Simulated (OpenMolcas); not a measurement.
**doublet [BN2H5]+: UHF/ANO-RCC-VDZP (DKH2)**

We compute energy and forces of doublet [BN2H5]+. 

The results are computed with OpenMolcas 26.06.

10 further runs of the same task are left out: 10 set aside as unsound or not needed.

### 1 The molecule

The species is [BN2H5]+ (8 atoms), meant as a doublet with charge +1. SMILES of the parent species: `NBN`. The shape is that of a PBE0-D4/def2-TZVP optimisation. That shape belongs to the parent species and isn't relaxed for this state.

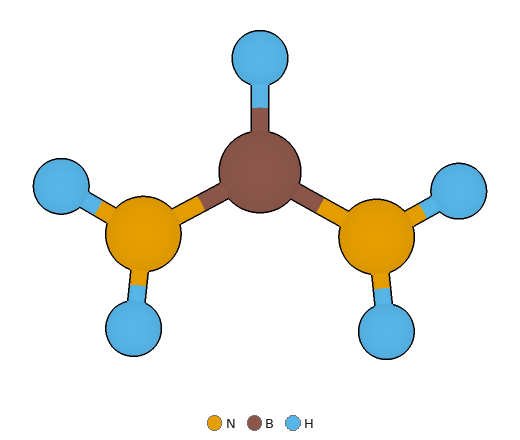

Viewed from a chosen angle; nitrogen amber, boron brown, hydrogen blue.

### 2 Energy and gradient at UHF/ANO-RCC-VDZP (DKH2)

The input, job.inp:

```
&GATEWAY
 COORD
 8
 bohr
 N     -1.83492407     0.97604354    -1.09811985
 B      0.36698481     0.73056812     0.37889009
 N      1.60286570    -1.59719652     0.75853607
 H     -2.69626123    -0.46203804    -1.99063750
 H     -2.69078103     2.64731733    -1.34869754
 H      1.22775506     2.58627917     1.35682336
 H      3.16850379    -1.73817009     1.81583783
 H      1.02990074    -3.25089585     0.02192082
 BASIS
 ANO-RCC-VDZP
 GROUP
 NoSym

&SEWARD

&SCF
 UHF
 CHARGE
 1
 SPIN
 2
 THRESHOLDS
 1e-07 0.0001 0.0001 0.001
 PRORBITALS
 0

&ALASKA
```

On the command line:

```bash
$ export MOLCAS_MEM=1860
$ pymolcas job.inp > job.log
```

Standard output:

```text
--- Start Module: gateway ---
[...]
--- Stop Module: gateway /rc=_RC_ALL_IS_WELL_ ---
[...]
      Basis functions           67
[...]
--- Start Module: scf ---
[...]
       Convergence after  14 Iterations
[...]
::    Total SCF energy                               -136.3852849289
[...]
      Total spin, S                                     0.5722823719
[...]
      Total electronic charge=   23.000000
      Total            charge=    1.000000
[...]
      Dipole Moment (debye):
      Origin of the operator (angstrom)=    0.0100   -0.0105   -0.0088
                   X= -7.7154E-01               Y= -1.6605E+00               Z= -8.7555E-01           Total=  2.0295E+00
      Center of Charge (angstrom)
[...]
--- Stop Module: scf /rc=_RC_ALL_IS_WELL_ ---
[...]
--- Start Module: alaska ---
[...]
 *              Molecular gradients               *
 **************************************************
  Irreducible representation: a
 ------------------------------------------------------------------------------------------
                              X                       Y                       Z
 ------------------------------------------------------------------------------------------
  N1                7.91674046142843E-03    1.73047136662334E-02    9.03753261842599E-03
  B2               -1.81241843990061E-02   -3.90078496005315E-02   -2.05755316124856E-02
  N3                8.00196686593191E-03    1.70399433922066E-02    9.03809865246741E-03
  H4                1.41917258907220E-03   -1.46014875858480E-03    6.87221311804320E-04
  H5                6.27954807876918E-05   -2.23990809291719E-03   -4.14366089363294E-04
  H6                3.89550103556813E-03    8.40181495386716E-03    4.42813751547955E-03
  H7               -1.50930935018101E-03   -1.01191315244309E-03   -1.25155499201179E-03
  H8               -1.66268268359104E-03    9.73347592096552E-04   -9.49537404326239E-04
[...]
--- Stop Module: alaska /rc=_RC_ALL_IS_WELL_ ---
[...]
```

It took 30 s on 1 thread of Arm Neoverse V2, shared host; peak memory 0.42 GiB.

### 3 Summary of results

At UHF/ANO-RCC-VDZP (DKH2):

| quantity | value |
| --- | --- |
| total energy | -136.38528 Eh |
| HOMO energy (highest over α and β) | -16.34 eV |
| LUMO energy (lowest over α and β) | -6.72 eV |
| ⟨S²⟩ | 0.900 |
| largest force on an atom | 2.452 eV/Å |

What this shows: ⟨S²⟩ is 0.90 where a pure doublet has 0.75: the reference is spin-contaminated. Mulliken charges run from -0.04 on H6 to +0.27 on B2; they depend strongly on the basis.
